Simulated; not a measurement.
Run report: SiCl₃, single-point calculation

The run: single-point calculation of SiCl₃, multiplicity 2. Method and program: RPA (PBE)/def2-SVP, UKS.

The geometry was optimised with PBE0/def2-SVP.

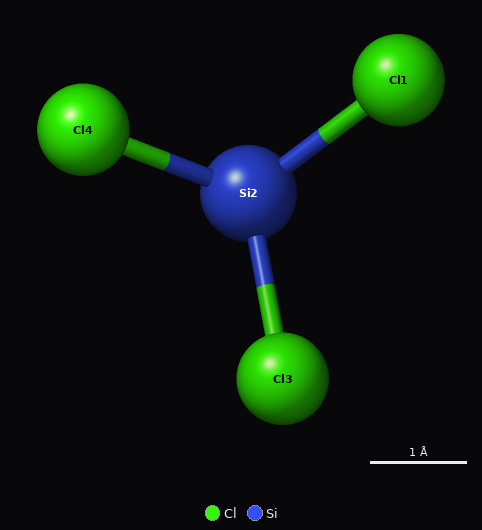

**Figure 1.** The structure (ball-and-stick view, seen on its broad side; atoms are numbered from 1 in the order of the input).

Input:
```yaml
crystal:
  periodic: [false, false, false]
  atoms:
    - {symbol: Cl, position_ang: [1.711178, -0.579153, 0.905089]}
    - {symbol: Si, position_ang: [-0.092108, -0.014375, 0.085469]}
    - {symbol: Cl, position_ang: [0.016181, 1.958620, -0.496067]}
    - {symbol: Cl, position_ang: [-0.483942, -1.186032, -1.562650]}
basis:
  gaussian:
    orbitals: def2-SVP
magnetization:
  spin_polarized: true
  initial_magnetization: 1
hamiltonian:
  xc: {name: PBE}
correlation:
  method: rpa
  frozen_orbitals: {Cl: 5, Si: 5}
```

Command:
```bash
dft run job.yaml --threads 1 --pin off --max-ram 3480MiB --events-out events.jsonl --progress --plain --runs-dir runs
```

Output:
```
Functional definition: PBE
  name "PBE"
  parameter kappa = 0.804
  parameter beta = 0.06672455060314922
  exchange = pbe_x(kappa = kappa, mu = beta*pi^2/3)
  correlation = pbe_c(beta = beta)
646 factors; integrals over basis functions are off by at most 1.0e-3 eV
mean field evaluation 1: about -45414.1413 eV, gradient 9.7e0 eV
mean field evaluation 2: about -45414.1419 eV, gradient 9.7e0 eV
mean field evaluation 4: about -45414.5776 eV, gradient 3.1e0 eV
mean field evaluation 8: about -45414.6324 eV, gradient 3.1e-2 eV
mean field evaluation 16: about -45414.6324 eV, gradient 1.6e-6 eV
mean field -45414.63240395 eV, -1668.9569577015 hartree, gradient 1.6e-6 eV, S^2 0.751596; 0 other end points of the search recorded, 0 dependent functions left out
20 core orbitals not correlated: weight in the atoms' cores, before any rotation towards them, 1.000 or more for the frozen orbitals, at most 0.000 for the correlated occupied ones
reference -45360.83766510 eV, -1666.9800375122 hartree; 13, 12 occupied and 39, 40 virtual orbitals, 646 factors
Total energy: -45381.63458716 eV, -1667.7443103014 hartree
```

Results in brief:

| quantity | value |
| --- | --- |
| outcome | converged |
| total energy | −1667.744310 hartree |
| SCF energy | −1668.956959 hartree |
| correlation energy | −0.764273 hartree |
| basis functions | 72 |
| ⟨S²⟩ | 0.752 |
| SCF solution under orbital rotations | stable |
| hardware | 1 thread of Arm Neoverse V2, 24 GiB of memory available, shared host |
| wall time | 2.8 s |
| peak memory | 0.15 GiB |
